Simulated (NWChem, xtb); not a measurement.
**How methods differ on C2H2BF (SMILES C#CBF)**

C2H2BF: 6 atoms, total charge 0, spin state singlet. SMILES: `C#CBF`. The coordinates come from a PBE0-D4/def2-TZVP relaxation.

Quantity: the mean polarisability, in bohr³. The values are calculated.

| level | kind | program | value (bohr³) | CPU time |
| --- | --- | --- | --- | --- |
| GFN2-xTB | semi-empirical | xtb | 35.2 | — |
| GFN0-xTB | semi-empirical | xtb | 36.4 | — |
| PBE0/6-311++G(2d,2p) | global hybrid | NWChem | 35.0 | 60 s |
| PBE0/6-311+G** | global hybrid | NWChem | 33.1 | 33 s |
| PBE0/6-31G* (spherical functions) | global hybrid | NWChem | 27.5 | 11 s |
| PBE0/6-31+G* (spherical functions) | global hybrid | NWChem | 32.5 | 19 s |
| PBE0/6-31++G** (spherical functions) | global hybrid | NWChem | 32.8 | 23 s |

The values span 27.5 to 36.4 bohr³. CPU times are rough (shared hosts, several kinds of processor).

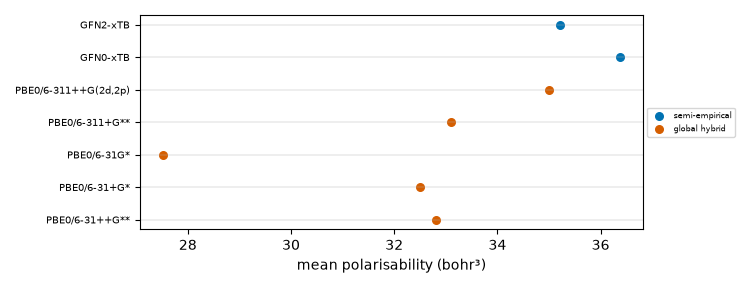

The values of the table, level by level.

Hardware used for the timed runs behind this: one thread of AMD EPYC 9R45 (Zen 5). The machines were shared with other jobs.
